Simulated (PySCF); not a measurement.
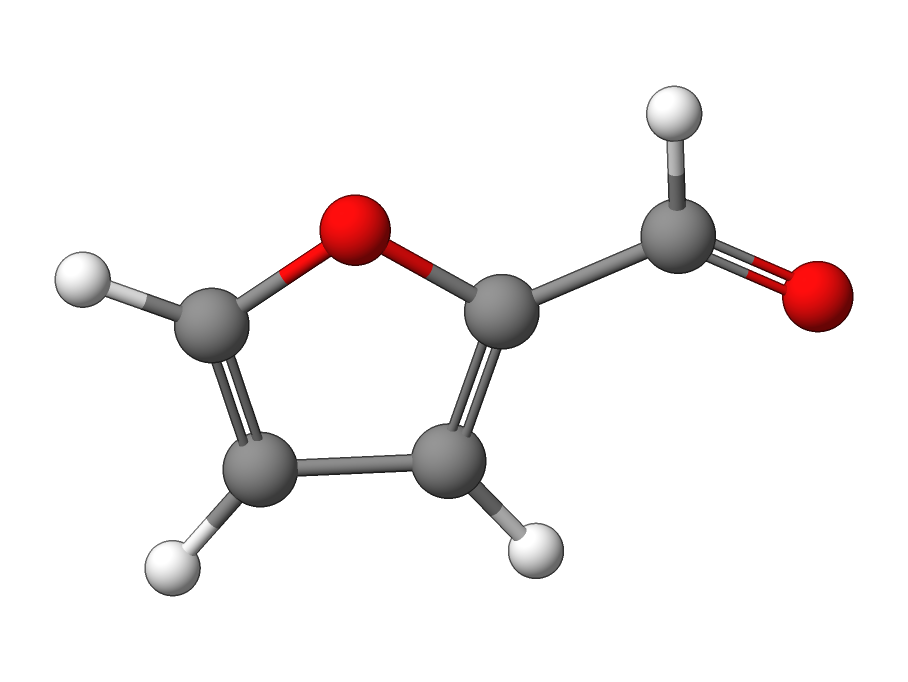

Multiple sticks mark multiple bonds (one Kekulé form). Colours: oxygen red, carbon grey, hydrogen white.

The computed structure is the end point of a GFN2-xTB optimisation. No frequency run is at hand to confirm it as a minimum.

**What is the molecular formula?**

C5H4O2, 11 atoms: 5 carbon, 4 hydrogen and 2 oxygen.

**Describe its rings.**

Independent rings (smallest set): 1 of 5 members, 1 of them aromatic.

**What is its SMILES?**

O=Cc1ccco1

**How many bonds of each kind are drawn?**

4 C–C, 4 C–H, 3 C–O.

**Name functional groups in it.**

Among them: aldehyde.

The parts below concern this one geometry. Atoms keep their numbers from picture to picture.

## Shape

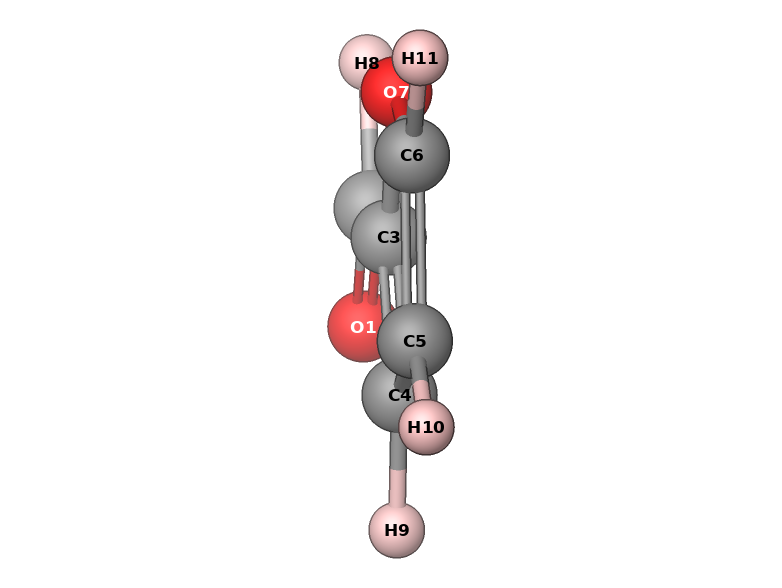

C2 lies behind C3. The molecule seen nearly along the C3–C2 bond, C3 in front. Distant atoms are faded towards the background colour. No frequency run is at hand to confirm it as a minimum.

**What is the torsion angle O7–C3–C2–O1? The sign is positive where the front bond must turn clockwise to cover the back bond.**

180°, antiperiplanar (anti).

## Dipole moment

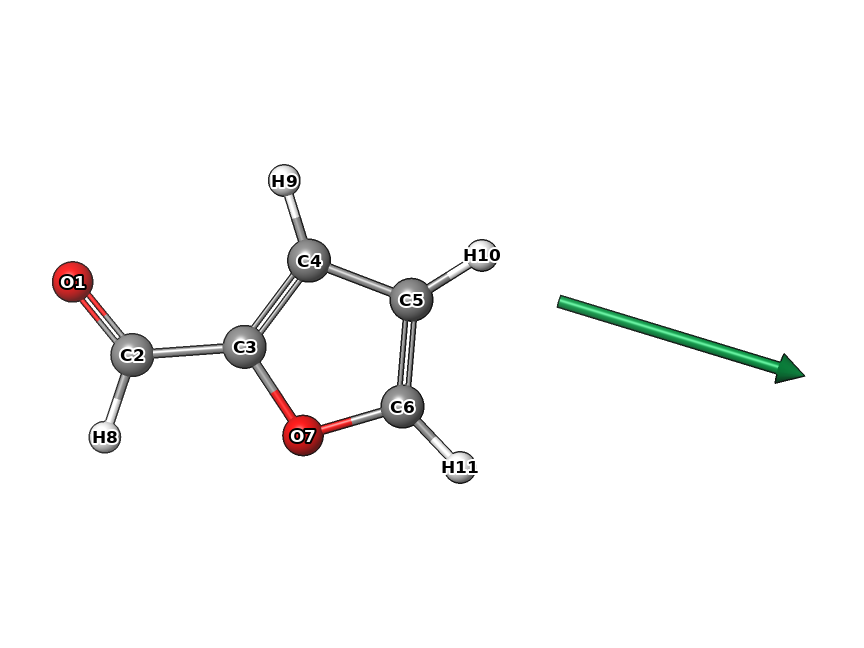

The arrow beside the molecule shows the direction of the dipole moment, from the negative to the positive end (its length means nothing). No frequency run is at hand to confirm it as a minimum. Level of theory: CAM-B3LYP/def2-SVPD, gas phase (PySCF 2.14.0).

**How large is the dipole moment?**

3.78 D; it points from the side of O1 to the side of H11 (the outermost atoms at the two ends).

## Polarisability

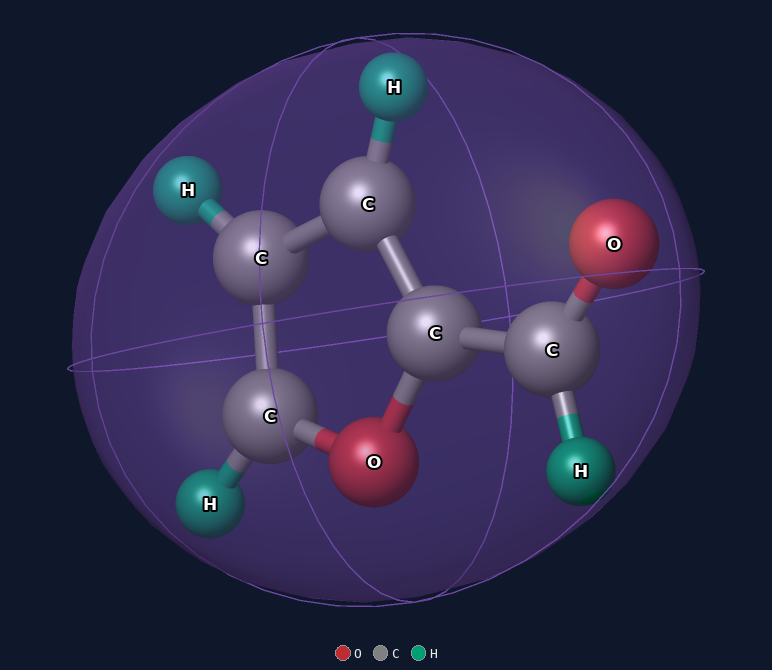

The ellipsoid shows the static dipole polarisability: its half-axes are proportional to the principal values. No frequency run is at hand to confirm it as a minimum. Level of theory: CAM-B3LYP/def2-SVPD (PySCF 2.14.0).

**How large and how anisotropic is the polarisability?**

Principal values 38.5, 63.0, 93.6 bohr³; mean 65.0 bohr³ (9.64 Å³); anisotropy 47.8 bohr³, so the longest axis is 2.43 times the shortest.

## Excitation

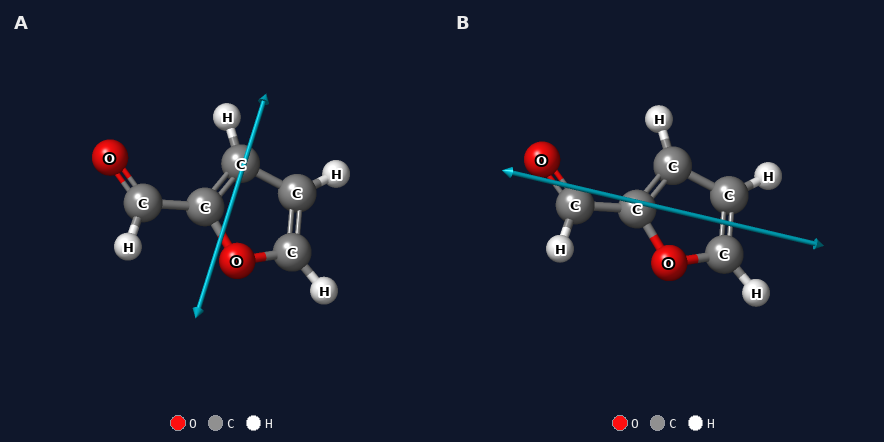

The double arrows show the directions of two transition dipoles from the ground state (lengths mean nothing). No frequency run is at hand to confirm it as a minimum. Properties computed with TDDFT CAM-B3LYP/def2-SVPD, vertical, gas phase, core orbitals frozen in the response (PySCF 2.14.0).

**One belongs to singlet state 2 and one to singlet state 3. Which is which?**

A: state 3, 6.24 eV (199 nm), oscillator strength 0.020, mainly HOMO−2 → LUMO (weight 0.85).
B: state 2, 5.04 eV (246 nm), oscillator strength 0.38, mainly HOMO → LUMO (weight 0.97).

Time and hardware: the TDDFT CAM-B3LYP/def2-SVPD run behind this (11 atoms in its input) took 26 s on one thread (processor not recorded).
